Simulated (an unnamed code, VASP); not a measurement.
# Cross-check of Si3H (Si(100), buckled dimers) between VASP and the unnamed code

Wanted: the spread between two codes on one cell, functional and k mesh. The cell is taken from a series of runs on this material, whose earlier steps may have relaxed or scaled it; both programs get it as it stands.

Method: plane waves, with VASP 6.6.1 beside it; single point at r2SCAN with rVV10, in the unnamed code.

## (1) The starting structure

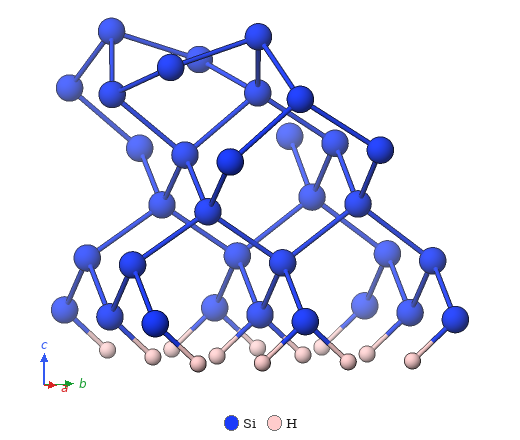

Start, viewed from the side, with the c axis up; silicon blue, hydrogen pink. Some periodic images of atoms are drawn too.

The cell holds 32 atoms: 24 Si and 8 H. Its edges and angles: a = 7.707 Å, b = 7.707 Å, c = 26.295 Å, α = 90.0°, β = 90.0°, γ = 90.0°. It derives from Si. As first built, before any earlier steps moved the atoms: six layers of Si with buckled dimers on top and H below. Vacuum lies along c.

## (2) VASP: single point, r2SCAN with rVV10

With cell and atoms fixed, the geometry can't cause a difference; cores, projectors, grids and the points listed under the comparison can.

Lines of VASP's logs that name or quote its potential files are left out.

Contents of INCAR:

```
SYSTEM = Si3H
PREC = Accurate
ENCUT = 520
EDIFF = 1E-06
NELM = 100
ISMEAR = 0
SIGMA = 0.05
LREAL = Auto
ALGO = Normal
METAGGA = R2SCAN
LUSE_VDW = .TRUE.
IVDW_NL = 2
BPARAM = 11.95
CPARAM = 0.0093
LASPH = .TRUE.
NBANDS = 80
LORBIT = 11
LWAVE = .FALSE.
LCHARG = .FALSE.
NCORE = 8
ISIF = 0
LDIPOL = .TRUE.
IDIPOL = 3
DIPOL = 0.5 0.5 0.408
LVHAR = .TRUE.
```

Contents of POSCAR:

```
Si3H
1.0
    7.7074639149      0.0000000000      0.0000000000
    0.0000000000      7.7074639149      0.0000000000
    0.0000000000      0.0000000000     26.2952480000
Si H
24 8
Direct
    0.0000000000      0.0000000000      0.3233576700
    0.5000000000      0.0000000000      0.3233576700
    0.0000000000      0.5000000000      0.3233576700
    0.5000000000      0.5000000000      0.3233576700
    0.2500000000      0.0000000000      0.3751731100
    0.7500000000      0.0000000000      0.3751731100
    0.2500000000      0.5000000000      0.3751731100
    0.7500000000      0.5000000000      0.3751731100
    0.2500000000      0.2489347228      0.4239563634
    0.7500000000      0.2510652772      0.4239563634
    0.2500000000      0.7488583616      0.4293455256
    0.7500000000      0.7511416384      0.4293455256
    0.0000000000      0.2500000000      0.4737724360
    0.5000000000      0.2500000000      0.4737724360
    0.0000000000      0.7500000000      0.4828993547
    0.5000000000      0.7500000000      0.4828993547
    0.0148929333      0.0120190408      0.5312435318
    0.4851070667      0.0120190408      0.5312435318
    0.9851070667      0.4879809592      0.5312435318
    0.5148929333      0.4879809592      0.5312435318
    0.2500000000      0.0808380797      0.5870443212
    0.7500000000      0.1267782538      0.5595320097
    0.2500000000      0.3732217462      0.5595320097
    0.7500000000      0.4191619203      0.5870443212
    0.0000000000      0.1430561400      0.2852226400
    0.0000000000      0.8569438600      0.2852226400
    0.5000000000      0.1430561400      0.2852226400
    0.5000000000      0.8569438600      0.2852226400
    0.0000000000      0.6430561400      0.2852226400
    0.0000000000      0.3569438600      0.2852226400
    0.5000000000      0.6430561400      0.2852226400
    0.5000000000      0.3569438600      0.2852226400
```

Contents of KPOINTS:

```
Automatic mesh
0
Gamma
3 3 1
0 0 0
```

PAW data sets: Si_GW and H_GW (PBE family, release 64).

Run with:

```bash
mpirun -np 8 vasp_std
```

Numbers of over 12 decimals in the logs are rounded to 6 here.

The log of the run:

```text
[banner, memory and clock lines left out]
running    8 mpi-ranks, on    1 nodes
[...]
|                                                                             |
|           W    W    AA    RRRRR   N    N  II  N    N   GGGG   !!!           |
|           W    W   A  A   R    R  NN   N  II  NN   N  G    G  !!!           |
|           W    W  A    A  R    R  N N  N  II  N N  N  G       !!!           |
|           W WW W  AAAAAA  RRRRR   N  N N  II  N  N N  G  GGG   !            |
|           WW  WW  A    A  R   R   N   NN  II  N   NN  G    G                |
|           W    W  A    A  R    R  N    N  II  N    N   GGGG   !!!           |
|                                                                             |
|     For optimal performance we recommend to set                             |
|       NCORE = 2 up to number-of-cores-per-socket                            |
|     NCORE specifies how many cores store one orbital (NPAR=cpu/NCORE).      |
|     This setting can greatly improve the performance of VASP for DFT.       |
[...]
DAV:  19    -0.227537833963E+03   -0.94584E-04   -0.26224E-05   824   0.234E-02    0.172E-03
Total rVV10 correction in eV:      3.0001700   136.8369119
DAV:  20    -0.227537877696E+03   -0.43733E-04   -0.17642E-05   768   0.189E-02    0.125E-03
Total rVV10 correction in eV:      3.0002124   136.8368706
DAV:  21    -0.227537922688E+03   -0.44992E-04   -0.15063E-05   728   0.160E-02    0.560E-04
Total rVV10 correction in eV:      3.0002498   136.8368169
DAV:  22    -0.227537955179E+03   -0.32490E-04   -0.72204E-06   816   0.114E-02    0.718E-04
Total rVV10 correction in eV:      3.0002522   136.8367497
DAV:  23    -0.227537983317E+03   -0.28138E-04   -0.51137E-06   760   0.932E-03    0.451E-04
Total rVV10 correction in eV:      3.0002480   136.8367079
DAV:  24    -0.227537993513E+03   -0.10197E-04   -0.91406E-07   664   0.553E-03    0.347E-04
Total rVV10 correction in eV:      3.0002510   136.8366909
DAV:  25    -0.227537995960E+03   -0.24464E-05   -0.37332E-07   656   0.454E-03    0.148E-04
Total rVV10 correction in eV:      3.0002524   136.8366890
DAV:  26    -0.227537996206E+03   -0.24655E-06   -0.14369E-07   584   0.295E-03
Total rVV10 correction in eV:      3.0002539   136.8366890
Total rVV10 correction in eV:      3.0002527   136.8366884
   1 F= -.22753800E+03 E0= -.22753800E+03  d E =-.112292E-06
```

From OUTCAR (step 2):

```text
 POSITION                                       TOTAL-FORCE (eV/Angst)
 -----------------------------------------------------------------------------------
      0.00000      0.00000      8.50277         0.002044     -0.170537     -0.536279
      3.85373      0.00000      8.50277        -0.002044     -0.170537     -0.536279
      0.00000      3.85373      8.50277        -0.002044      0.170537     -0.536279
      3.85373      3.85373      8.50277         0.002044      0.170537     -0.536279
      1.92687      0.00000      9.86527         0.000000     -0.469326     -0.370042
      5.78060      0.00000      9.86527         0.000000     -0.315631     -0.354379
      1.92687      3.85373      9.86527         0.000000      0.315631     -0.354379
      5.78060      3.85373      9.86527        -0.000000      0.469326     -0.370042
      1.92687      1.91866     11.14804         0.000000     -0.012540     -0.043194
      5.78060      1.93508     11.14804         0.000000      0.012540     -0.043194
      1.92687      5.77180     11.28975         0.000000     -0.010154     -0.018811
      5.78060      5.78940     11.28975        -0.000000      0.010154     -0.018811
      0.00000      1.92687     12.45796         0.000000      0.000000      0.107270
      3.85373      1.92687     12.45796         0.000000      0.000000      0.107270
[...]
-----------------------------------------------------------------------------------
    total drift:                                0.000000     -0.000000     -0.010494

  FREE ENERGIE OF THE ION-ELECTRON SYSTEM (eV)
  ---------------------------------------------------
  free  energy   TOTEN  =      -227.5379962063 eV

  energy  without entropy=     -227.5379960940  energy(sigma->0) =     -227.53799615

[... 3 further parts left out ...]
[key lines of the parts left out:]
E-fermi :  -1.7784
```

## (3) the unnamed code: single point, r2SCAN with rVV10

The unnamed code runs on its default PAW (the set named soft_2) files.

The same cell, functional, mesh and smearing now go to the unnamed code, which takes its cutoff from its data sets.

Contents of input.yaml:

```yaml
crystal:
  lattice:
    - [7.7074639149, 0.0, 0.0]
    - [0.0, 7.7074639149, 0.0]
    - [0.0, 0.0, 26.295248]
  atoms:
    - { symbol: Si, position: [0.0, 0.0, 0.32335767] }
    - { symbol: Si, position: [0.5, 0.0, 0.32335767] }
    - { symbol: Si, position: [0.0, 0.5, 0.32335767] }
    - { symbol: Si, position: [0.5, 0.5, 0.32335767] }
    - { symbol: Si, position: [0.25, 0.0, 0.37517311] }
    - { symbol: Si, position: [0.75, 0.0, 0.37517311] }
    - { symbol: Si, position: [0.25, 0.5, 0.37517311] }
    - { symbol: Si, position: [0.75, 0.5, 0.37517311] }
    - { symbol: Si, position: [0.25, 0.2489347228, 0.4239563634] }
    - { symbol: Si, position: [0.75, 0.2510652772, 0.4239563634] }
    - { symbol: Si, position: [0.25, 0.7488583616, 0.4293455256] }
    - { symbol: Si, position: [0.75, 0.7511416384, 0.4293455256] }
    - { symbol: Si, position: [0.0, 0.25, 0.473772436] }
    - { symbol: Si, position: [0.5, 0.25, 0.473772436] }
    - { symbol: Si, position: [0.0, 0.75, 0.4828993547] }
    - { symbol: Si, position: [0.5, 0.75, 0.4828993547] }
    - { symbol: Si, position: [0.0148929333, 0.0120190408, 0.5312435318] }
    - { symbol: Si, position: [0.4851070667, 0.0120190408, 0.5312435318] }
    - { symbol: Si, position: [0.9851070667, 0.4879809592, 0.5312435318] }
    - { symbol: Si, position: [0.5148929333, 0.4879809592, 0.5312435318] }
    - { symbol: Si, position: [0.25, 0.0808380797, 0.5870443212] }
    - { symbol: Si, position: [0.75, 0.1267782538, 0.5595320097] }
    - { symbol: Si, position: [0.25, 0.3732217462, 0.5595320097] }
    - { symbol: Si, position: [0.75, 0.4191619203, 0.5870443212] }
    - { symbol: H, position: [0.0, 0.14305614, 0.28522264] }
    - { symbol: H, position: [0.0, 0.85694386, 0.28522264] }
    - { symbol: H, position: [0.5, 0.14305614, 0.28522264] }
    - { symbol: H, position: [0.5, 0.85694386, 0.28522264] }
    - { symbol: H, position: [0.0, 0.64305614, 0.28522264] }
    - { symbol: H, position: [0.0, 0.35694386, 0.28522264] }
    - { symbol: H, position: [0.5, 0.64305614, 0.28522264] }
    - { symbol: H, position: [0.5, 0.35694386, 0.28522264] }
hamiltonian:
  xc: r2scan
  pseudopotentials: { kind: paw }
  dispersion: rvv10
kpoints:
  mp_grid: { grid: [3, 3, 1] }
scf:
  occupations: { method: gaussian, width: 0.05 }
  n_extra_bands: 12
efield:
  axis: 3
  dipole_correction: true
  ramp_width: 0.04
output:
  forces: true
  eigenvalues: true
```

Run with:

```bash
dft run input.yaml --threads 8 --pin off --max-ram 18432MiB --backend cpu --events-out ev --progress --plain --runs-dir out
```

The log of the run:

```text
scf.n_extra_bands = 12 over 52 filled bands (N_el = 104.0): the run solves 64 bands
Engine: dft, aarch64-unknown-linux-gnu
Pseudopotentials: kind: paw
Pseudopotential: Si, paw, valence charge 4, recommended cutoff 500 eV (meta_gga), Si.paw
Pseudopotential: H, paw, valence charge 1, recommended cutoff 500 eV (meta_gga), H.paw
Functional definition: r2SCAN+rVV10
  parameter k0 = 0.174
  parameter k1 = 0.065
  parameter a1 = 4.9479
  exchange = r2scan_x(k0 = k0, k1 = k1, a1 = a1)
  correlation = r2scan_c + rvv10(11.95, 0.0093)
Crystal: 32 atoms, lattice volume = 1562.069 Å³
Basis set: ecut = 500 eV, 39595 PW (Γ), exchange–correlation on 256×256×864 points (64 copies of the dense FFT grid, shifted against one another)
Bands: 64, of which v1, the nominal top of the filled ones, is band 52 counted from 1 (51 counted from 0)
Symmetry: 4 space group operations
Space group: Pma2 (ITA 28), of the structure as read, at distance tolerance 1.2e-4 Å
k-points: 4 of 9
Non-local potential: Si, projectors of the file, l = 0: 2, l = 1: 2, l = 2: 2
Non-local potential: H, projectors of the file, l = 0: 2, l = 1: 1
PAW form: soft (Blöchl's): semilocal exchange-correlation on the pseudo side does not see the compensation charge
rVV10 density: all electrons in the spheres
PAW frozen core: Si, regenerated for the run's functional (the file was generated under x = pbe(κ = 0.804, μ = 0.219515), c = pbe(β = 0.066725))
PAW one-centre angular grid: Si, 302 points (default); XC on 160 Gauss nodes
PAW one-centre angular grid: H, 302 points (default); XC on 160 Gauss nodes
Initial density: superposition of atomic densities (neutral atoms: chi_scale 0, normalization atom), corrected by the library's trained network
Initial wavefunctions: pseudopotential atomic-orbital guess
Functional: x = r2scan, c = r2scan + rvv10(b = 11.95, C = 0.0093); τ floored in thin density (d = 2e-4 eV/Å³)
SCF iter   1: F=—  HF=-15445.275168 eV  |F-HF|=—  |Δ(HF+E_count)|=         —  Δρ=3.29e-3  dr2=5.33e-1  dr2_τ=1.76e-1  ethr=1.77e-3  p=-0.126 e·Å  D=-1.46e-2 V/Å  ΔV_dip=0.38 eV  dr2_dipole=5.70e-2  V_vac-E_F(+/−)=4.98/4.60 eV  ⟨swp⟩=9.5  Hψ=1506  notcnv=0  defer=2
efield: sawtooth ramp at fractional position 0.9161 (placed from the atoms, in the widest stretch of the axis that holds none; the zero of the levels goes with the place), width 0.0400; the density the first Hamiltonian is built on has a dipole p = -0.126 e·Å; the dipole correction subtracts the counter field D = -1.46e-2 V/Å, which shifts the + side's vacuum level by +0.38 eV against the − side's; the planar-averaged density in the ramp window peaks in size at 2.5e-6 e/Å³
preconditioner: auto → Resta (q_TF=auto, 1.737 Å⁻¹)  ε∞=2.7  [insulator: Δε(μ)=0.433 eV  Ē_g=7.316 eV  σ=0.050 eV  W_gap=1.00  n_scr=130 (ndim 8)  ℏωp=9.6 eV  f_vac=0.589  D(μ)=0.00/eV (n_scr^D=0)  ε∞_Penn≈2.7  vacuum switching on, ρ_ref=3.9e-3 e/Å³]
SCF iter   2: F=—  HF=-15445.234011 eV  |F-HF|=—  |Δ(HF+E_count)|=   4.12e-2  Δρ=1.84e-3  dr2=1.54e-1  dr2_τ=7.11e-4  ethr=5.13e-4  p=0.047 e·Å  D=5.43e-3 V/Å  ΔV_dip=-0.14 eV  dr2_dipole=4.09e-2  V_vac-E_F(+/−)=5.06/5.20 eV  ⟨swp⟩=4.2  Hψ=510  notcnv=0  defer=30
SCF iter   3: F=—  HF=-15445.227932 eV  |F-HF|=—  |Δ(HF+E_count)|=   6.08e-3  Δρ=1.16e-3  dr2=5.65e-2  dr2_τ=1.79e-4  ethr=1.48e-4  p=-0.086 e·Å  D=-9.94e-3 V/Å  ΔV_dip=0.26 eV  dr2_dipole=1.39e-2  V_vac-E_F(+/−)=5.15/4.89 eV  ⟨swp⟩=3.8  Hψ=361  notcnv=0  defer=30
SCF iter   4: F=—  HF=-15445.227664 eV  |F-HF|=—  |Δ(HF+E_count)|=   2.68e-4  Δρ=6.29e-4  dr2=1.75e-2  dr2_τ=5.51e-5  ethr=5.43e-5  p=-0.038 e·Å  D=-4.45e-3 V/Å  ΔV_dip=0.12 eV  dr2_dipole=3.01e-4  V_vac-E_F(+/−)=5.10/4.98 eV  ⟨swp⟩=3.2  Hψ=361  notcnv=0  defer=27
SCF iter   5: F=—  HF=-15445.227311 eV  |F-HF|=—  |Δ(HF+E_count)|=   3.53e-4  Δρ=2.15e-4  dr2=1.65e-3  dr2_τ=5.55e-6  ethr=1.68e-5  p=-0.047 e·Å  D=-5.42e-3 V/Å  ΔV_dip=0.14 eV  dr2_dipole=5.49e-6  V_vac-E_F(+/−)=5.14/5.00 eV  ⟨swp⟩=2.2  Hψ=338  notcnv=0  defer=27
SCF iter   6: F=—  HF=-15445.227596 eV  |F-HF|=—  |Δ(HF+E_count)|=   2.85e-4  Δρ=5.10e-5  dr2=6.95e-5  dr2_τ=4.88e-7  ethr=1.58e-6  p=-0.049 e·Å  D=-5.69e-3 V/Å  ΔV_dip=0.15 eV  dr2_dipole=5.01e-8  V_vac-E_F(+/−)=5.15/5.00 eV  ⟨swp⟩=2.2  Hψ=450  notcnv=0  defer=27
SCF iter   7: F=—  HF=-15445.227719 eV  |F-HF|=—  |Δ(HF+E_count)|=   1.23e-4  Δρ=1.44e-5  dr2=8.40e-6  dr2_τ=6.71e-8  ethr=6.68e-8  p=-0.049 e·Å  D=-5.70e-3 V/Å  ΔV_dip=0.15 eV  dr2_dipole=4.48e-9  V_vac-E_F(+/−)=5.15/5.00 eV  ⟨swp⟩=2.8  Hψ=442  notcnv=0  defer=27
SCF iter   8: F=—  HF=-15445.227728 eV  |F-HF|=—  |Δ(HF+E_count)|=   9.21e-6  Δρ=3.94e-6  dr2=4.36e-7  dr2_τ=5.84e-9  ethr=8.07e-9  p=-0.049 e·Å  D=-5.72e-3 V/Å  ΔV_dip=0.15 eV  dr2_dipole=1.70e-9  V_vac-E_F(+/−)=5.15/5.00 eV  ⟨swp⟩=2.0  Hψ=411  notcnv=0  defer=27
SCF iter   9: F=-15445.227729 eV  HF=-15445.227729 eV  |F-HF|=6.04e-8  |Δ(HF+E_count)|=   1.06e-6  Δρ=1.12e-6  dr2=2.98e-8  dr2_τ=3.53e-10  ethr=9.62e-11  p=-0.049 e·Å  D=-5.72e-3 V/Å  ΔV_dip=0.15 eV  dr2_dipole=4.13e-10  V_vac-E_F(+/−)=5.15/5.00 eV  ⟨swp⟩=20.0  Hψ=1684  notcnv=0
SCF 1 converged in 9 iterations: F = -15445.227729 eV  dr2 = 2.98e-8
  greatest PAW one-centre occupation: 0.683 electrons in one spin orbital (limit 2), on the Si atom at site 23 (counted from 0), in its partial waves of l = 0
SCF converged after 9 iterations
Free energy (F): -15445.227729 eV
Harris-Foulkes:  -15445.227729 eV  (|F-HF|=6.04e-8)
Internal energy: -15445.227729 eV  (E = F + TS)
E sigma→0 (E₀):  -15445.227729 eV
Entropy (-TS):   -0.000000 eV (-0.000 meV/atom)
Fermi energy:    -1.532896 eV
Dipole field:    D = -0.005706 V/Å  (p = -0.049256 e·Å, saw-weighted, corrected)
Work function:   Φ+ = 5.1509 eV   Φ− = 5.0009 eV
Levels:          The Fermi level and band energies are counted from a zero that moves with the ramp; work functions are not
--- Per-component energies (eV) ---
  E_band       = -687.760731
  E_kinetic    = 1068.901016
  E_local      = -32994.148361  (includes V_loc(G=0)·N_el)
  E_nonlocal   = 612.304042
  E_hartree    = 15960.747263
  E_xc         = -1288.735601
  E_vxc        = -1286.184362  (∫ρ·V_xc dr)
  E_paw        = -12470.868473  (= ΣΔE_a)
  E_vpaw       = -63.808017  (= ΣTr[D̂ρ^β])
  E_aug_tail   = -0.002101  (compensation charges beyond the density's cutoff)
  E_vtau       = 53.648287  (kinetic-family band-sum trace: ∫τ·v_τ [+ j·A + Jᵃ·Aᵃ] dr)
  E_efield     = 0.000141  (sawtooth field / dipole correction)
  E_vefield    = 0.038194  (∫n·V_field dr)
  E_ewald      = 13668.408738
  E_core_change = -1.834392  (= ΣΔE_core)
  E_smearing   = -0.000000  (= −TS)
  E_closure    = -0.000000  (closes the sum)
  Σ components = -15445.227729   (vs F -15445.227729, Δ=0.00e0)
--- Forces (eV/Å), atoms counted from 1 ---
  atom   1  Si     0.00213246    -0.17047771    -0.52743282
  atom   2  Si    -0.00213246    -0.17047771    -0.52743282
  atom   3  Si    -0.00213246     0.17047771    -0.52743282
  atom   4  Si     0.00213246     0.17047771    -0.52743282
  atom   5  Si     0.00000000    -0.47196897    -0.37406253
  atom   6  Si     0.00000000    -0.31752768    -0.35803339
  atom   7  Si     0.00000000     0.31752768    -0.35803339
  atom   8  Si     0.00000000     0.47196897    -0.37406253
  atom   9  Si     0.00000000    -0.01439224    -0.04139771
  atom  10  Si     0.00000000     0.01439224    -0.04139771
  atom  11  Si     0.00000000    -0.01071352    -0.01685274
  atom  12  Si     0.00000000     0.01071352    -0.01685274
  atom  13  Si     0.00000000     0.00000000     0.10533973
  atom  14  Si     0.00000000    -0.00000000     0.10533973
  atom  15  Si    -0.00000000     0.00000000     0.01927456
  atom  16  Si     0.00000000     0.00000000     0.01927456
  atom  17  Si    -0.07908913     0.08557346     0.06131191
  atom  18  Si     0.07908913     0.08557346     0.06131191
  atom  19  Si     0.07908913    -0.08557346     0.06131191
  atom  20  Si    -0.07908913    -0.08557346     0.06131191
  atom  21  Si     0.00000000     0.14565892    -0.11895811
  atom  22  Si     0.00000000     0.11955610    -0.04857305
  atom  23  Si     0.00000000    -0.11955610    -0.04857305
  atom  24  Si     0.00000000    -0.14565892    -0.11895811
  atom  25  H      0.00546747    -0.04324033     0.45912900
  atom  26  H     -0.01107414     0.06475370     0.42364973
  atom  27  H     -0.00546747    -0.04324033     0.45912900
  atom  28  H      0.01107414     0.06475370     0.42364973
  atom  29  H      0.01107414    -0.06475370     0.42364973
  atom  30  H     -0.00546747     0.04324033     0.45912900
  atom  31  H     -0.01107414    -0.06475370     0.42364973
  atom  32  H      0.00546747     0.04324033     0.45912900
  max |Σ_I F_I| component: 1.05e-4 eV/Å
--- Band table (eV) ---
  k-point 0: bands = [... 48 lower, -2.3259, -2.2847, -2.0299, -1.9514, -1.3686, -0.5090, -0.4100, -0.3007, ... 8 higher]
  k-point 1: bands = [... 48 lower, -2.2645, -2.1142, -1.9147, -1.9131, -1.2444, -0.5001, 0.1201, 0.2839, ... 8 higher]
  k-point 2: bands = [... 48 lower, -2.4180, -2.3415, -2.1665, -1.7931, -0.7474, -0.5917, 0.1081, 0.3631, ... 8 higher]
  k-point 3: bands = [... 48 lower, -2.7904, -2.7432, -2.0305, -1.7070, -0.5759, -0.3897, 0.4279, 0.6229, ... 8 higher]
```

Wall time 79 s (8 threads of Arm Neoverse N1, shared host); peak memory 5.5 GiB.

In the SCF lines HF is the Harris–Foulkes energy and dr2 the Hartree energy of the density residual, in eV; the loop may stop once dr2 is under the threshold and the program's other checks hold. Hψ counts applications of the Hamiltonian.

## (4) Side by side

Known differences besides the PAW data sets themselves: VASP keeps PBE cores, the unnamed code makes them for the functional; the cutoff is 500 eV in the unnamed code and 520 eV in VASP (PREC = Accurate, projectors in real space). Total energies have different zeros and are not compared.

The two programs side by side:

```csv
quantity,unnamed code,VASP,difference
gap on the k mesh (eV),0.338,0.341,-0.002
```

Forces on 10 of the 32 atoms, picked by the larger force of the two programs (eV/Å; atoms numbered as in POSCAR):

```
atom         unnamed x, y, z            VASP x, y, z
 Si1   0.002, -0.170, -0.527   0.002, -0.171, -0.536
 Si2  -0.002, -0.170, -0.527  -0.002, -0.171, -0.536
 Si3   -0.002, 0.170, -0.527   -0.002, 0.171, -0.536
 Si4    0.002, 0.170, -0.527    0.002, 0.171, -0.536
 Si5   0.000, -0.472, -0.374   0.000, -0.469, -0.370
 Si6   0.000, -0.318, -0.358   0.000, -0.316, -0.354
 Si7    0.000, 0.318, -0.358    0.000, 0.316, -0.354
 Si8    0.000, 0.472, -0.374    0.000, 0.469, -0.370
 H25    0.005, -0.043, 0.459    0.005, -0.049, 0.465
 H27   -0.005, -0.043, 0.459   -0.005, -0.049, 0.465
```

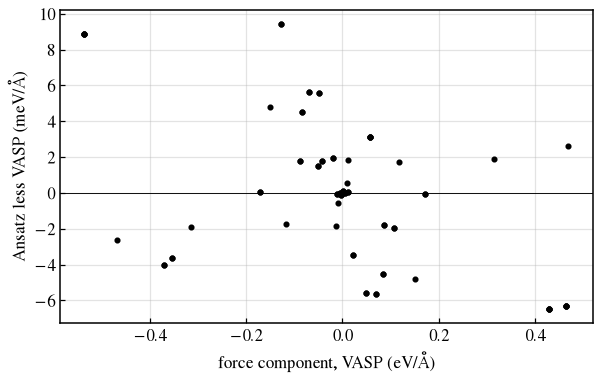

Difference of the force components against their size.

The forces differ by 3.8 meV/Å r.m.s., which is 1.8 % of the r.m.s. force of 0.21 eV/Å (both taken over all components).

## (5) Further runs

How far does this hang on the set-up? Further runs change one program's set-up at a time, as the table lists.

| run | r.m.s. force difference (% of the r.m.s. force) |
| --- | --- |
| as above | 1.8 |
| VASP with the data sets Si and H_h and a cutoff of 1120 eV | 4.3 |

## (6) Outcome

```
r.m.s. force difference (single point, r2SCAN with rVV10) : 1.8 % of the r.m.s. force
```

The r.m.s. force difference is 1.8 % of the r.m.s. force (single point, r2SCAN with rVV10), within the 3 % picked in this series as the mark of a large difference. For single point, r2SCAN with rVV10: no further run halves the r.m.s. force difference (one raises it to 4.3 % of the r.m.s. force). Differences of this kind measure data sets and numerical settings, not the functional's error against experiment.

[Lines on the potential files, build, host, timing and source positions are cut from VASP's logs without a mark.]

[Logs are printed without paths, hosts, clocks, repeated set-up lines and the standing remarks that a program may print on its own settings, such as how far it seeks lower states.]

[Hosts, paths, dates, database ids (printed as entryN), source tags and the programs' standing remarks are cut or masked in the printed files.]
